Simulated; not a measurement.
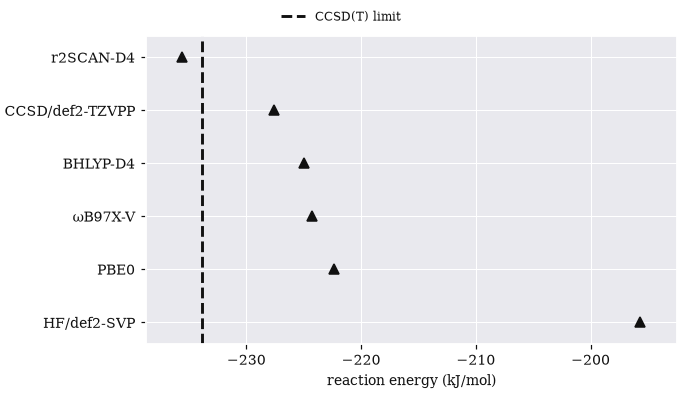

Electronic reaction energy of CH₇Al₂B (C[BH][AlH][AlH2]) + CH₅NS (NCS) → C₂H₇BS (CBCS) + Al₂NH₅ ([NH2][AlH][AlH2]) (SMILES in brackets) at several levels (functionals in def2-TZVPP unless a basis is named), isolated molecules at PBE0-D4 triple-zeta geometries, minima by their frequencies, no zero-point or thermal terms. The line is frozen-core CCSD(T) at the basis limit (MP2 extrapolated from triple and quadruple zeta, plus CCSD(T) less MP2 in a smaller set). No dispersion term is added to PBE0. The distance of CCSD/def2-TZVPP and HF/def2-SVP to the limit includes basis error.

What do zero-point energy and temperature add?

Zero-point change 2.4 kJ/mol; at 298.15 K and 1 bar the CCSD(T) limit plus thermal terms gives an enthalpy of reaction of −233.9 and a free energy of −228.0 kJ/mol (harmonic PBE0-D4 modes, ideal gas).

Which level comes closest to the line (CCSD(T) limit), and which misses most?

Closest r2SCAN-D4 (−235.6 kJ/mol), against −233.9 kJ/mol; farthest HF/def2-SVP (−195.7 kJ/mol).

Note: one conformer of each flexible molecule.
